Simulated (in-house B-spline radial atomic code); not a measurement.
Po⁷⁴⁺ (Z = 84, 10 electrons); electrons: [Ne]. Theory: scalar-relativistic (spin-free one-electron X2C) LDA (Slater, PW92), spin-polarised, spherical fractional occupations, Fermi nucleus, basis-set limit (computed with an in-house B-spline radial code). Radial functions and radii carry no picture-change correction.

```
Z = 84
electrons = 10.0
configuration = [He] 2s2 2p6
hamiltonian = x2c
method = lda,pw
spin_polarised = True
nucleus = fermi
rms_radius = 5.5628
mass_number = 209
atomic_mass = 208.982430361
speed_of_light = 137.035999084
```

Wanted: the number of electrons inside radius r (solid) and the radial density 4πr²ρ (dashed).

The count levels off at 10 electrons. Half of them lie within 0.0478 bohr, 90 % within 0.0912 bohr and 99 % within 0.136 bohr. The radial density has a minimum at 0.022 bohr, where the count stands at 2.1; this parts the shells that the density resolves.

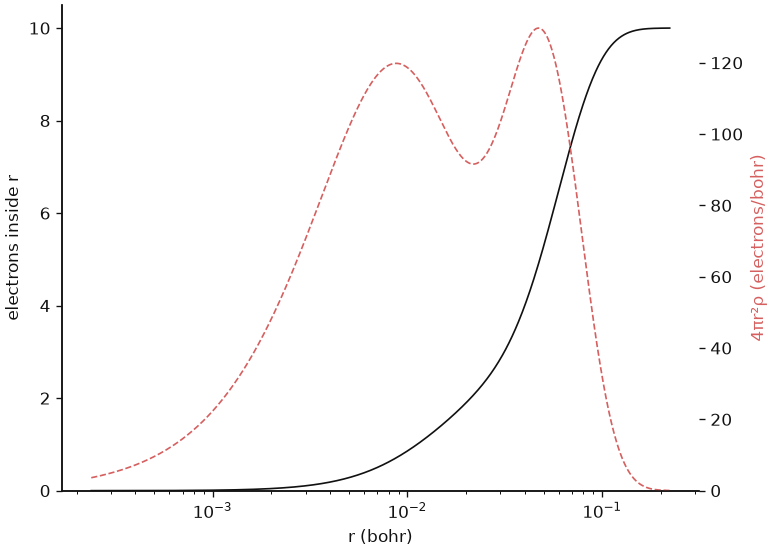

The calculation behind this took 0.21 s of wall time on one thread (processor not recorded).
